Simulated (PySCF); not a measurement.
```xyz
16
charge -1, multiplicity 1
C    -3.3867    0.3161    0.0780
O    -2.3920    0.2902    0.9902
C    -1.1170    0.0166    0.3081
C    -0.8396   -1.0258   -0.4144
C     0.5665   -0.9719   -0.8506
C     1.2460   -0.0105   -0.2282
Si    3.0630   -0.0016   -0.7916
P     0.3019    1.0513    0.6191
H    -4.1670   -0.3990   -0.0467
H    -4.2294    1.2225    0.1081
H    -3.1344    0.3641   -1.1337
H    -1.5877   -1.6247   -0.7596
H     1.0052   -1.8276   -1.2998
H     3.2761   -0.2797   -2.2748
H     4.1205   -0.8087    0.0453
H     3.5839    1.3812   -0.3605
```

Geometry: a frame of a GFN2-xTB molecular-dynamics simulation, not a minimum.

Describe the molecule in this file.

The species is C5H8OPSi(-). SMILES: `COc1ccc([SiH3])[p-]1`. Independent rings (smallest set): 1 of 5 members, 1 of them aromatic. Among its groups: ether, Si–H bond. Coordination, clear cases only: 1 O bent; 3 C trigonal planar; 1 P bent.

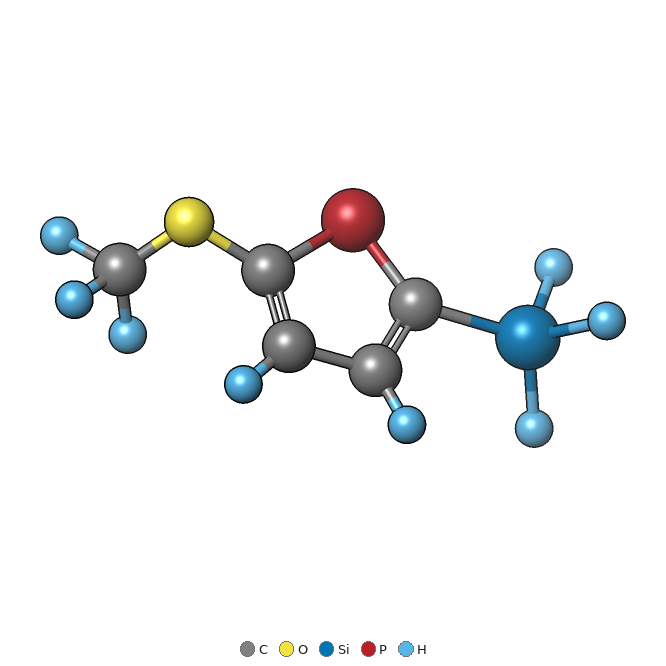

Time and hardware: the PBE0/pcSseg-1 NMR shielding run behind this (16 atoms in its input) took 27 s on one thread (processor not recorded).
